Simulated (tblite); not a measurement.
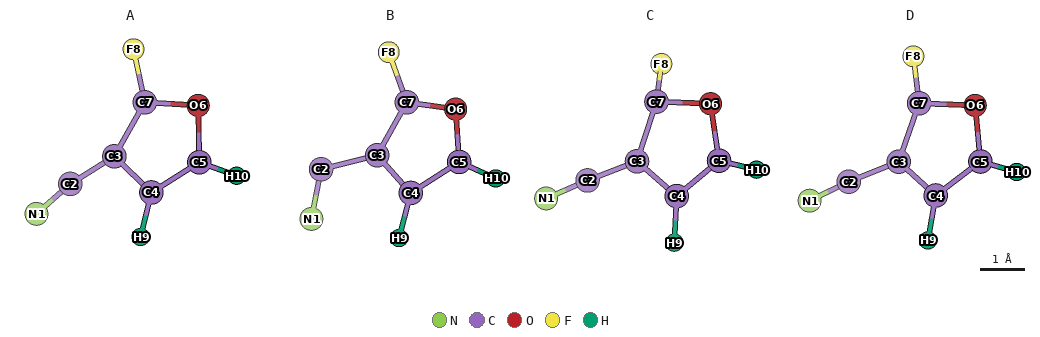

4 geometries from one relaxation of C₅H₂FNO (charge −1, multiplicity 2), in shuffled order. A ball-and-stick model, seen at a tilt.

All numbers below come from tblite 0.8.0, GFN2-xTB geometry optimisation, gas phase. 

**Put them in the order of the run, from the start to the converged end.**

B, A, D, C. They are steps 0, 8, 20, 54, at +194.9 kJ/mol, +38.5 kJ/mol, +15.0 kJ/mol relative to the last. Over 54 geometry steps the energy falls by 194.9 kJ/mol. N1 moves most after the best rigid fit: 0.75 Å. By element the largest moves are N 0.75 Å, F 0.48 Å, H 0.39 Å, C 0.32 Å, O 0.27 Å. Near-neighbour distances that change, for instance: N1–C2 1.287 → 1.168 Å, C2–C3 1.466 → 1.368 Å, O6–C7 1.322 → 1.415 Å, C3–C7 1.392 → 1.452 Å. Bond angles that change, for instance: N1–C2–C3 121.9° → 177.9°, O6–C7–F8 126.3° → 109.2°, O6–C5–H10 124.7° → 116.2°. The run took 0.22 s on 1 thread of Arm Neoverse V2, with other jobs on the host.
